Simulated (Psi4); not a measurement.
**C2H2ClSi (charge −1): single-point calculation (part 1 of 2)**

System: C2H2ClSi, charge −1, multiplicity 3, SMILES C#C[SiH-]Cl.
Method: MP2/def2-SVPD, UHF (Psi4 1.11).

The geometry is that of the parent species in another charge or spin state. The geometry comes from this level: GFN2-xTB.

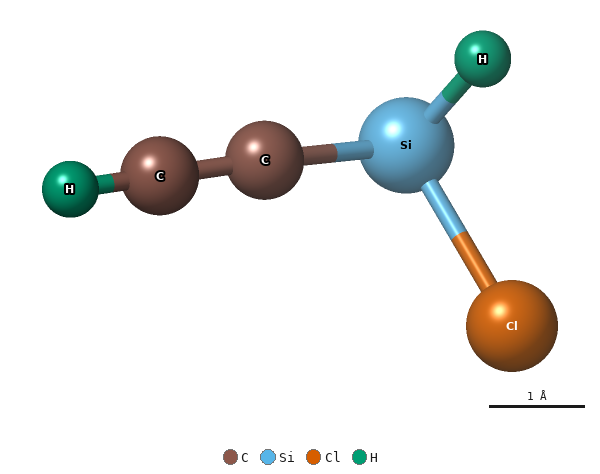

Figure 1. The input geometry (ball-and-stick view, seen at a tilt). Bond lengths as drawn: Cl–Si 2.31 Å, C–C 1.21 Å, C–H 1.06 Å, C–Si 1.86 Å and H–Si 1.50 Å.

## Input (job.inp)
```
memory 1600 mb

molecule geom {
  -1 3
  C
  C 1 r2
  Si 2 r3 1 a3
  Cl 3 r4 2 a4 1 d4
  H 1 r5 4 a5 3 d5
  H 3 r6 2 a6 1 d6

  r2 = 1.207217
  r3 = 1.864094
  a3 = 165.50515
  r4 = 2.313709
  a4 = 98.23483
  d4 = -109.43291
  r5 = 1.057589
  a5 = 147.19647
  d5 = 170.95156
  r6 = 1.495515
  a6 = 98.19876
  d6 = 155.24632
  symmetry c1
  no_reorient
  no_com
}

set {
  basis           def2-SVPD
  reference       uhf
  puream          true
  e_convergence   1e-09
  d_convergence   1e-08
  scf_type        pk
  num_frozen_docc 12
  mp2_type        conv
  maxiter         200
}

e_tot, wfn = energy("mp2", return_wfn=True)
print_variables()
```

Run on 1 thread of Intel Xeon (Granite Rapids), 192 GiB of memory available, shared host.

Launched with:
```bash
psi4 -i job.inp -o job.out -n 1
```

## Output
```
Psi4 1.11 release

   => Loading Basis Set <=

    Name: DEF2-SVPD
    Role: ORBITAL
    Keyword: BASIS

         ---------------------------------------------------------
                                   SCF
                              UHF Reference
                        1 Threads,   1525 MiB Core
         ---------------------------------------------------------

  ==> Geometry <==

    Molecular point group: c1
    Full point group: C1

    Geometry (in Angstrom), charge = -1, multiplicity = 3:

       Center              X                  Y                   Z               Mass
    ------------   -----------------  -----------------  -----------------  -----------------
         C            0.841935042700     0.063136897976    -2.523394813902    12.000000000000
         C            0.841935042700     0.063136897976    -1.316177813902    12.000000000000
         SI           0.841935042700    -0.403432747302     0.488582338290    27.976926534650
         CL          -1.317469089166     0.251213076045     1.000111397032    34.968852682000
         H            0.829523460236     0.134605959474    -3.578493206845     1.007825032230
         H            1.461734006991     0.844621289226     1.031514637013     1.007825032230

  Running in c1 symmetry.

  Rotational constants: A =      0.31065  B =      0.08074  C =      0.06519 [cm^-1]
  Rotational constants: A =   9313.07492  B =   2420.61866  C =   1954.46052 [MHz]
  Nuclear repulsion =  157.032046402477391

  Charge       = -1
  Multiplicity = 3
  Electrons    = 46
  Nalpha       = 24
  Nbeta        = 22

  ==> Algorithm <==

  SCF Algorithm Type is PK.
  DIIS enabled.
  MOM disabled.
  Fractional occupation disabled.
  Guess Type is SAD.
  Energy threshold   = 1.00e-09
  Density threshold  = 1.00e-08
  Integral threshold = 1.00e-12

  ==> Primary Basis <==

  Basis Set: DEF2-SVPD
    Blend: DEF2-SVPD
    Number of shells: 45
    Number of basis functions: 107
    Number of Cartesian functions: 115
    Spherical Harmonics?: true
    Max angular momentum: 2

  ==> Integral Setup <==

  Using in-core PK algorithm.
   Calculation information:
      Number of atoms:                   6
      Number of AO shells:              45
      Number of primitives:             81
      Number of atomic orbitals:       115
      Number of basis functions:       107

      Integral cutoff                 1.00e-12
      Number of threads:                 1

  Performing in-core PK
  Using 33391062 doubles for integral storage.
  We computed 490529 shell quartets total.
  Whereas there are 536130 unique shell quartets.

  ==> DiskJK: Disk-Based J/K Matrices <==

    J tasked:                  Yes
    K tasked:                  Yes
    wK tasked:                  No
    Memory [MiB]:             1144
    Schwarz Cutoff:          1E-12

  Minimum eigenvalue in the overlap matrix is 4.2279274895E-05.
  Reciprocal condition number of the overlap matrix is 5.8299647949E-06.
    Using symmetric orthogonalization.

  ==> Pre-Iterations <==

  SCF Guess: Superposition of Atomic Densities via on-the-fly atomic UHF (no occupation information).

   -------------------------
    Irrep   Nso     Nmo
   -------------------------
     A        107     107
   -------------------------
    Total     107     107
   -------------------------

  ==> Iterations <==

                        Total Energy        Delta E     RMS |[F,P]|

   @UHF iter SAD:  -823.84668457745488   -8.23847e+02   0.00000e+00
   @UHF iter   1:  -824.74938413442305   -9.02700e-01   4.44113e-03 ADIIS/DIIS
   @UHF iter   2:  -824.86782266599448   -1.18439e-01   3.02514e-03 ADIIS/DIIS
   @UHF iter   3:  -824.93729198338713   -6.94693e-02   5.08071e-04 ADIIS/DIIS
   @UHF iter   4:  -824.94635788218363   -9.06590e-03   3.04332e-04 ADIIS/DIIS
   @UHF iter   5:  -824.95026272231041   -3.90484e-03   1.85722e-04 ADIIS/DIIS
   @UHF iter   6:  -824.95254991723618   -2.28719e-03   9.20607e-05 DIIS
   @UHF iter   7:  -824.95306247882479   -5.12562e-04   5.01914e-05 DIIS
   @UHF iter   8:  -824.95320338528973   -1.40906e-04   3.66564e-05 DIIS
   @UHF iter   9:  -824.95326306510788   -5.96798e-05   3.04024e-05 DIIS
   @UHF iter  10:  -824.95332460303644   -6.15379e-05   2.46956e-05 DIIS
   @UHF iter  11:  -824.95339202977550   -6.74267e-05   1.76337e-05 DIIS
   @UHF iter  12:  -824.95343535629149   -4.33265e-05   1.01060e-05 DIIS
   @UHF iter  13:  -824.95344775623539   -1.23999e-05   5.07998e-06 DIIS
   @UHF iter  14:  -824.95344976161709   -2.00538e-06   2.98024e-06 DIIS
   @UHF iter  15:  -824.95345034310651   -5.81489e-07   1.69246e-06 DIIS
   @UHF iter  16:  -824.95345053228129   -1.89175e-07   9.83438e-07 DIIS
   @UHF iter  17:  -824.95345059825456   -6.59733e-08   4.45980e-07 DIIS
   @UHF iter  18:  -824.95345060971613   -1.14616e-08   2.21730e-07 DIIS
   @UHF iter  19:  -824.95345061223156   -2.51543e-09   1.14275e-07 DIIS
   @UHF iter  20:  -824.95345061290993   -6.78369e-10   6.12642e-08 DIIS
   @UHF iter  21:  -824.95345061309172   -1.81785e-10   3.45628e-08 DIIS
   @UHF iter  22:  -824.95345061315504   -6.33236e-11   1.89023e-08 DIIS
   @UHF iter  23:  -824.95345061317528   -2.02363e-11   1.21801e-08 DIIS
   @UHF iter  24:  -824.95345061318301   -7.73070e-12   9.05418e-09 DIIS
  Energy and wave function converged.

  ==> Post-Iterations <==

   @Spin Contamination Metric:   1.089245647E-01
   @S^2 Expected:                2.000000000E+00
   @S^2 Observed:                2.108924565E+00
   @S   Expected:                1.000000000E+00
   @S   Observed:                1.000000000E+00

    Orbital Energies [Eh]
    ---------------------

    Alpha Occupied:

       1A   -104.569419     2A    -68.621010     3A    -11.076442
       4A    -11.059406     5A    -10.330560     6A     -7.806997
       7A     -7.802462     8A     -7.801997     9A     -5.984448
      10A     -4.097091    11A     -4.095569    12A     -4.090239
      13A     -0.865329    14A     -0.851416    15A     -0.601094
      16A     -0.537716    17A     -0.356893    18A     -0.323091
      19A     -0.287738    20A     -0.251978    21A     -0.249894
      22A     -0.240179    23A     -0.199525    24A     -0.004187

    Alpha Virtual:

      25A      0.217191    26A      0.237418    27A      0.262944
      28A      0.267971    29A      0.292826    30A      0.296441
      31A      0.311336    32A      0.319209    33A      0.329084
      34A      0.363873    35A      0.366814    36A      0.369491
      37A      0.398197    38A      0.406585    39A      0.420231
      40A      0.452428    41A      0.472162    42A      0.482031
      43A      0.494408    44A      0.502516    45A      0.517551
      46A      0.531521    47A      0.541569    48A      0.556130
      49A      0.572331    50A      0.582905    51A      0.585733
      52A      0.591069    53A      0.631879    54A      0.641451
      55A      0.651557    56A      0.669843    57A      0.688457
      58A      0.703308    59A      0.718250    60A      0.732950
      61A      0.763937    62A      0.770083    63A      0.809593
      64A      0.923895    65A      0.951352    66A      0.974132
      67A      1.002486    68A      1.007154    69A      1.039076
      70A      1.085102    71A      1.109935    72A      1.170759
      73A      1.194289    74A      1.222986    75A      1.248236
      76A      1.397784    77A      1.407786    78A      1.435654
      79A      1.447938    80A      1.456705    81A      1.461789
      82A      1.469827    83A      1.490220    84A      1.522455
      85A      1.548430    86A      1.563538    87A      1.588273
      88A      1.612648    89A      1.670260    90A      1.845655
      91A      1.882077    92A      1.960765    93A      2.000779
      94A      2.140205    95A      2.149724    96A      2.206149
      97A      2.226122    98A      2.335739    99A      2.358861
     100A      2.504654   101A      2.517869   102A      2.618895
     103A      2.698993   104A      3.242271   105A      3.259446
     106A      3.371372   107A      4.292169

    Beta Occupied:

       1A   -104.566326     2A    -68.610903     3A    -11.071859
       4A    -11.061363     5A    -10.326754     6A     -7.799978
       7A     -7.799876     8A     -7.797793     9A     -5.968329
      10A     -4.082705    11A     -4.077388    12A     -4.075850
      13A     -0.849178    14A     -0.835291    15A     -0.578658
      16A     -0.497950    17A     -0.340773    18A     -0.285721
      19A     -0.257688    20A     -0.237821    21A     -0.233267
      22A     -0.224696

    Beta Virtual:

      23A      0.183859    24A      0.222055    25A      0.257146
      26A      0.263637    27A      0.283161    28A      0.293530
      29A      0.297967    30A      0.315647    31A      0.325161
      32A      0.329394    33A      0.343205    34A      0.371681
      35A      0.397235    36A      0.406330    37A      0.425845
      38A      0.436063    39A      0.440635    40A      0.466311
      41A      0.486058    42A      0.492448    43A      0.508629
      44A      0.514512    45A      0.536392    46A      0.546186
      47A      0.551961    48A      0.562141    49A      0.588219
      50A      0.592354    51A      0.602516    52A      0.611731
      53A      0.644686    54A      0.661276    55A      0.662293
      56A      0.692504    57A      0.707746    58A      0.708832
      59A      0.727637    60A      0.736222    61A      0.766358
      62A      0.780080    63A      0.839125    64A      0.935040
      65A      0.987933    66A      1.016855    67A      1.020202
      68A      1.036895    69A      1.064457    70A      1.118498
      71A      1.139345    72A      1.192073    73A      1.223305
      74A      1.251013    75A      1.256001    76A      1.402672
      77A      1.417773    78A      1.448146    79A      1.455258
      80A      1.465558    81A      1.466411    82A      1.482044
      83A      1.492351    84A      1.529545    85A      1.556302
      86A      1.573655    87A      1.599722    88A      1.619499
      89A      1.675362    90A      1.851875    91A      1.898487
      92A      1.970367    93A      2.006121    94A      2.151210
      95A      2.162377    96A      2.214234    97A      2.235557
      98A      2.333455    99A      2.357131   100A      2.506309
     101A      2.517415   102A      2.628899   103A      2.702737
     104A      3.243671   105A      3.265280   106A      3.370984
     107A      4.297721

    Final Occupation by Irrep:
              A
    DOCC [    22 ]
    SOCC [     2 ]
    NA   [    24 ]
    NB   [    22 ]

  @UHF Final Energy:  -824.95345061318301

   => Energetics <=

    Nuclear Repulsion Energy =            157.0320464024773912
    One-Electron Energy =               -1460.2861479012515247
    Two-Electron Energy =                 478.3006508855910965
    Total Energy =                       -824.9534506131831222

  UHF NO Occupations:
  HONO-2 :   22  A 1.9723629
  HONO-1 :   23  A 1.0000000
  HONO-0 :   24  A 1.0000000
  LUNO+0 :   25  A 0.0276371
  LUNO+1 :   26  A 0.0218820
  LUNO+2 :   27  A 0.0020972
  LUNO+3 :   28  A 0.0012909

Computation Completed

Properties will be evaluated at   0.000000,   0.000000,   0.000000 [a0]

Properties computed using the SCF density matrix

 Multipole Moments:

 ------------------------------------------------------------------------------------
     Multipole            Electronic (a.u.)      Nuclear  (a.u.)        Total (a.u.)
 ------------------------------------------------------------------------------------
```

The Psi4 run behind this (6 atoms in its input) needed 8.4 s on one thread of Intel Xeon 6975P-C (Granite Rapids). The machine was shared with other jobs.
